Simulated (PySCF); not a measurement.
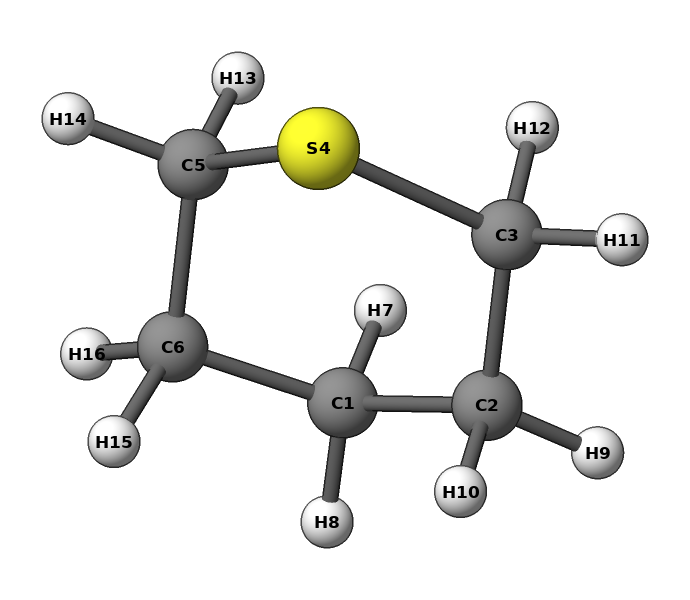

The questions are on isotropic NMR shieldings of the C atoms. Geometry: a frame of a GFN2-xTB molecular-dynamics simulation, not a minimum. Method: GIAO PBE0/pcSseg-1 NMR shielding, non-relativistic, gas phase (PySCF 2.14.0).

Which C atom is the most shielded (lowest chemical shift)?

C2 (158.3 ppm).

Which C atom is the least shielded (highest chemical shift)?

C3 (148.2 ppm).

How wide is the range of C shifts?

10.1 ppm.

List the isotropic NMR shieldings of the C atoms.

```csv
atom,σ (ppm)
C1,152.7
C2,158.3
C3,148.2
C5,150.5
C6,151.9
```

The PBE0/pcSseg-1 NMR shielding run behind this (16 atoms in its input) took 45 s on one thread (processor not recorded).
